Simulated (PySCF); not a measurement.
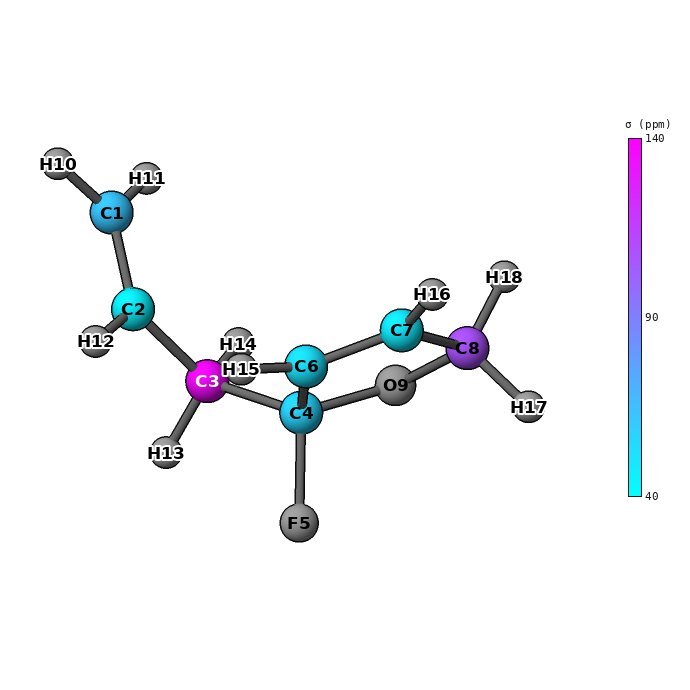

Atoms are coloured by their isotropic NMR shieldings (C only, the others grey). Geometry: an image of a reaction path computed with GFN2-xTB, not a minimum. Properties computed with GIAO PBE0/pcSseg-1 NMR shielding, non-relativistic, gas phase (PySCF 2.14.0).

Which C atom is the most shielded (lowest chemical shift)?

Answer. C3 (136.0 ppm).

Which C atom is the least shielded (highest chemical shift)?

Answer. C2 (44.8 ppm).

How wide is the range of C shifts?

Answer. 91.2 ppm.

List the isotropic NMR shieldings of the C atoms.

| atom | σ (ppm) |
| --- | --- |
| C1 | 62.5 |
| C2 | 44.8 |
| C3 | 136.0 |
| C4 | 55.7 |
| C6 | 50.6 |
| C7 | 47.5 |
| C8 | 107.4 |

Run time: the PBE0/pcSseg-1 NMR shielding run behind this (18 atoms in its input) needed 29 s of wall time on one thread (processor not recorded).
